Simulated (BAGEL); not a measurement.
# C4H12Ge (SMILES CC(C)C[GeH3]): HF/3-21G (density fitting with cc-pvqz-jkfit)

Aim: the vertical ionisation energy of C4H12Ge at HF/3-21G (density fitting with cc-pvqz-jkfit), from 2 runs. 

The calculation is run with BAGEL 1.2.2.

3 further runs of the same task are left out: 2 that didn't finish, 1 set aside as unsound or not needed.

### Step 1. The system as given

C4H12Ge: 17 atoms, total charge 0, spin state singlet. SMILES: `CC(C)C[GeH3]`. The coordinates come from a PBE0-D4/def2-TZVP relaxation. This is one conformer, not always the lowest.

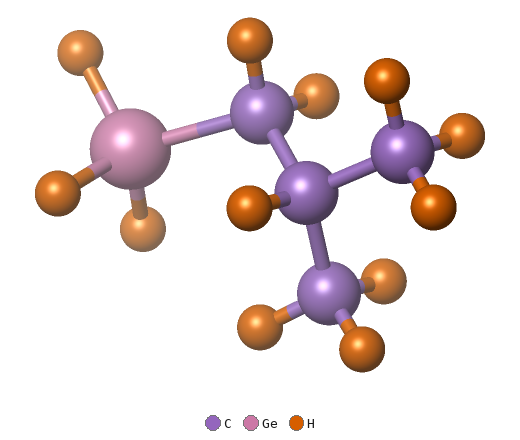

The structure, seen from a chosen angle (carbon purple, germanium pink, hydrogen orange).

### Step 2. A single-point energy at HF/3-21G (density fitting with cc-pvqz-jkfit)

Contents of job.json:

```json
{ "bagel" : [

{
  "title" : "molecule",
  "basis" : "3-21g",
  "df_basis" : "cc-pvqz-jkfit",
  "angstrom" : true,
  "geometry" : [
    { "atom" : "C", "xyz" : [   -1.065300,    0.017030,    1.152400 ] },
    { "atom" : "C", "xyz" : [    0.340480,   -0.122320,    0.586260 ] },
    { "atom" : "C", "xyz" : [    1.025400,   -1.359130,    1.152850 ] },
    { "atom" : "C", "xyz" : [    0.339950,   -0.164700,   -0.940670 ] },
    { "atom" : "Ge", "xyz" : [   -0.357840,    1.442150,   -1.825170 ] },
    { "atom" : "H", "xyz" : [   -1.552680,    0.937300,    0.820530 ] },
    { "atom" : "H", "xyz" : [   -1.049160,    0.026690,    2.244940 ] },
    { "atom" : "H", "xyz" : [   -1.693240,   -0.822160,    0.835830 ] },
    { "atom" : "H", "xyz" : [    0.919680,    0.755880,    0.900570 ] },
    { "atom" : "H", "xyz" : [    0.479460,   -2.264940,    0.870230 ] },
    { "atom" : "H", "xyz" : [    2.047150,   -1.455690,    0.777150 ] },
    { "atom" : "H", "xyz" : [    1.069230,   -1.323890,    2.244770 ] },
    { "atom" : "H", "xyz" : [    1.359330,   -0.310640,   -1.311300 ] },
    { "atom" : "H", "xyz" : [   -0.243350,   -1.023440,   -1.291830 ] },
    { "atom" : "H", "xyz" : [    0.040890,    1.437230,   -3.312590 ] },
    { "atom" : "H", "xyz" : [   -1.892890,    1.528870,   -1.742710 ] },
    { "atom" : "H", "xyz" : [    0.232900,    2.701760,   -1.161270 ] }
  ]
},
{ "title" : "hf" },
{ "title" : "print", "file" : "orbitals.molden", "orbitals" : true }

]}
```

Command:

```console
$ BAGEL_NUM_THREADS=1 BAGEL job.json > job.out
```

The program printed:

```text
* using 1 threads per process

  ===============================================================
  ===============================================================

  *** Geometry ***

  { "atom" : "C", "xyz" : [     -2.013125,      0.032182,      2.177720 ] },
  { "atom" : "C", "xyz" : [      0.643414,     -0.231151,      1.107871 ] },
  { "atom" : "C", "xyz" : [      1.937725,     -2.568383,      2.178571 ] },
  { "atom" : "C", "xyz" : [      0.642412,     -0.311238,     -1.777609 ] },
  { "atom" : "Ge", "xyz" : [     -0.676220,      2.725269,     -3.449071 ] },
  { "atom" : "H", "xyz" : [     -2.934140,      1.771240,      1.550577 ] },
  { "atom" : "H", "xyz" : [     -1.982625,      0.050437,      4.242322 ] },
  { "atom" : "H", "xyz" : [     -3.199760,     -1.553657,      1.579490 ] },
  { "atom" : "H", "xyz" : [      1.737943,      1.428406,      1.701831 ] },
  { "atom" : "H", "xyz" : [      0.906048,     -4.280116,      1.644496 ] },
  { "atom" : "H", "xyz" : [      3.868553,     -2.750855,      1.468601 ] },
  { "atom" : "H", "xyz" : [      2.020552,     -2.501790,      4.242001 ] },
  { "atom" : "H", "xyz" : [      2.568761,     -0.587025,     -2.477998 ] },
  { "atom" : "H", "xyz" : [     -0.459865,     -1.934021,     -2.441205 ] },
  { "atom" : "H", "xyz" : [      0.077271,      2.715971,     -6.259888 ] },
  { "atom" : "H", "xyz" : [     -3.577044,      2.889146,     -3.293245 ] },
  { "atom" : "H", "xyz" : [      0.440117,      5.105586,     -2.194482 ] },

  Number of auxiliary basis functions:     1254

  Since a DF basis is specified, we compute 2- and 3-index integrals:
    o Being stored without compression. Storage requirement is 0.067 GB

  Number of basis functions:       82
  Number of electrons      :       68

    * METHOD: MOLECULE                             2.24

  *** RHF ***

  === Nuclear Repulsion ===
   357.6077129622

      * DIIS with orbital gradients will be used.

  === RHF iteration (3-21g) ===
      0      -2222.81852639          0.01285486           0.43
      1      -2222.90702211          0.00376984           0.40
      2      -2222.91674498          0.00132160           0.39
      3      -2222.91774877          0.00012354           0.39
      4      -2222.91776043          0.00003536           0.41
      5      -2222.91776151          0.00000460           0.41
      6      -2222.91776154          0.00000151           0.41
      7      -2222.91776154          0.00000059           0.40
      8      -2222.91776154          0.00000010           0.40
      9      -2222.91776154          0.00000003           0.44
     10      -2222.91776154          0.00000001           0.41
     11      -2222.91776154          0.00000000           0.41
    * SCF iteration converged.

    * Permanent dipole moment:
           (   -0.108111,     0.255908,    -0.172719) a.u.

    * METHOD: HF                                   5.66

    * METHOD: PRINT                                0.03

  ===============================================================
```

Wall time 8.4 s (1 thread of AMD EPYC 7R43 (Zen 3), shared host); peak memory 0.31 GiB.

### Step 3. The doublet cation

Contents of job.json:

```json
{ "bagel": [

{
  "title": "molecule",
  "basis": "3-21g",
  "df_basis": "cc-pvqz-jkfit",
  "angstrom": true,
  "geometry": [
    { "atom": "C", "xyz": [   -1.065300,    0.017030,    1.152400 ] },
    { "atom": "C", "xyz": [    0.340480,   -0.122320,    0.586260 ] },
    { "atom": "C", "xyz": [    1.025400,   -1.359130,    1.152850 ] },
    { "atom": "C", "xyz": [    0.339950,   -0.164700,   -0.940670 ] },
    { "atom": "Ge", "xyz": [   -0.357840,    1.442150,   -1.825170 ] },
    { "atom": "H", "xyz": [   -1.552680,    0.937300,    0.820530 ] },
    { "atom": "H", "xyz": [   -1.049160,    0.026690,    2.244940 ] },
    { "atom": "H", "xyz": [   -1.693240,   -0.822160,    0.835830 ] },
    { "atom": "H", "xyz": [    0.919680,    0.755880,    0.900570 ] },
    { "atom": "H", "xyz": [    0.479460,   -2.264940,    0.870230 ] },
    { "atom": "H", "xyz": [    2.047150,   -1.455690,    0.777150 ] },
    { "atom": "H", "xyz": [    1.069230,   -1.323890,    2.244770 ] },
    { "atom": "H", "xyz": [    1.359330,   -0.310640,   -1.311300 ] },
    { "atom": "H", "xyz": [   -0.243350,   -1.023440,   -1.291830 ] },
    { "atom": "H", "xyz": [    0.040890,    1.437230,   -3.312590 ] },
    { "atom": "H", "xyz": [   -1.892890,    1.528870,   -1.742710 ] },
    { "atom": "H", "xyz": [    0.232900,    2.701760,   -1.161270 ] }
  ]
},
{
  "title": "uhf",
  "charge": 1,
  "nopen": 1
},
{
  "title": "print",
  "file": "orbitals.molden",
  "orbitals": true
}

]}
```

Command:

```console
$ BAGEL_NUM_THREADS=1 BAGEL job.json > job.out
```

The program printed:

```text
* using 1 threads per process

  ===============================================================
  ===============================================================

  *** Geometry ***

  { "atom" : "C", "xyz" : [     -2.013125,      0.032182,      2.177720 ] },
  { "atom" : "C", "xyz" : [      0.643414,     -0.231151,      1.107871 ] },
  { "atom" : "C", "xyz" : [      1.937725,     -2.568383,      2.178571 ] },
  { "atom" : "C", "xyz" : [      0.642412,     -0.311238,     -1.777609 ] },
  { "atom" : "Ge", "xyz" : [     -0.676220,      2.725269,     -3.449071 ] },
  { "atom" : "H", "xyz" : [     -2.934140,      1.771240,      1.550577 ] },
  { "atom" : "H", "xyz" : [     -1.982625,      0.050437,      4.242322 ] },
  { "atom" : "H", "xyz" : [     -3.199760,     -1.553657,      1.579490 ] },
  { "atom" : "H", "xyz" : [      1.737943,      1.428406,      1.701831 ] },
  { "atom" : "H", "xyz" : [      0.906048,     -4.280116,      1.644496 ] },
  { "atom" : "H", "xyz" : [      3.868553,     -2.750855,      1.468601 ] },
  { "atom" : "H", "xyz" : [      2.020552,     -2.501790,      4.242001 ] },
  { "atom" : "H", "xyz" : [      2.568761,     -0.587025,     -2.477998 ] },
  { "atom" : "H", "xyz" : [     -0.459865,     -1.934021,     -2.441205 ] },
  { "atom" : "H", "xyz" : [      0.077271,      2.715971,     -6.259888 ] },
  { "atom" : "H", "xyz" : [     -3.577044,      2.889146,     -3.293245 ] },
  { "atom" : "H", "xyz" : [      0.440117,      5.105586,     -2.194482 ] },

  Number of auxiliary basis functions:     1254

  Since a DF basis is specified, we compute 2- and 3-index integrals:
    o Being stored without compression. Storage requirement is 0.067 GB

  Number of basis functions:       82
  Number of electrons      :       68

    * METHOD: MOLECULE                             2.42

  *** Open-shell HF ***

  === Nuclear Repulsion ===
   357.6077129622

      * DIIS with orbital gradients will be used.

  === UHF iteration (3-21g) ===
      0      -2222.45647240          0.02193852           0.86
      1      -2222.54815583          0.00650247           0.81
      2      -2222.55668879          0.00330729           0.79
      3      -2222.55875369          0.00105076           0.81
      4      -2222.55974926          0.00062316           0.84
      5      -2222.56022990          0.00036273           0.79
      6      -2222.56048073          0.00011522           0.79
      7      -2222.56050330          0.00006277           0.77
      8      -2222.56051177          0.00003620           0.76
      9      -2222.56051422          0.00002712           0.78
     10      -2222.56051639          0.00001791           0.78
     11      -2222.56051730          0.00000954           0.79
     12      -2222.56051754          0.00000548           0.77
     13      -2222.56051762          0.00000286           0.76
     14      -2222.56051764          0.00000168           0.76
     15      -2222.56051765          0.00000090           0.80
     16      -2222.56051765          0.00000055           0.75
     17      -2222.56051765          0.00000035           0.77
     18      -2222.56051765          0.00000026           0.78
     19      -2222.56051765          0.00000021           0.76
     20      -2222.56051765          0.00000014           0.76
     21      -2222.56051765          0.00000010           0.80
     22      -2222.56051765          0.00000007           0.82
     23      -2222.56051765          0.00000004           0.79
     24      -2222.56051765          0.00000002           0.77
     25      -2222.56051765          0.00000002           0.75
     26      -2222.56051765          0.00000001           0.77
    * SCF iteration converged.

    * S^2 (UHF) is 0.7574

    * Permanent dipole moment:
           (   -0.413350,     0.527814,     0.133343) a.u.

    * METHOD: UHF                                 21.98

    * METHOD: PRINT                                0.03

  ===============================================================
```

It took 25 s on 1 thread of AMD EPYC 7R43 (Zen 3), shared host; peak memory 0.32 GiB.

### Step 4. What came out

At HF/3-21G (density fitting with cc-pvqz-jkfit):

```
                                          quantity           value
                     singlet C4H12Ge: total energy  -2222.91776 Eh
                    singlet C4H12Ge: dipole moment          0.83 D
                      singlet C4H12Ge: HOMO energy       -11.02 eV
                      singlet C4H12Ge: LUMO energy         4.82 eV
                    singlet C4H12Ge: HOMO–LUMO gap        15.84 eV
                      doublet cation: total energy  -2222.56052 Eh
                              doublet cation: ⟨S²⟩           0.757
vertical ionisation energy (to the doublet cation)        9.721 eV
```

What this shows: The vertical ionisation energy comes to 9.72 eV (224 kcal/mol). The negative HOMO energy of the first species, 11.02 eV, lies 1.30 eV above that difference.
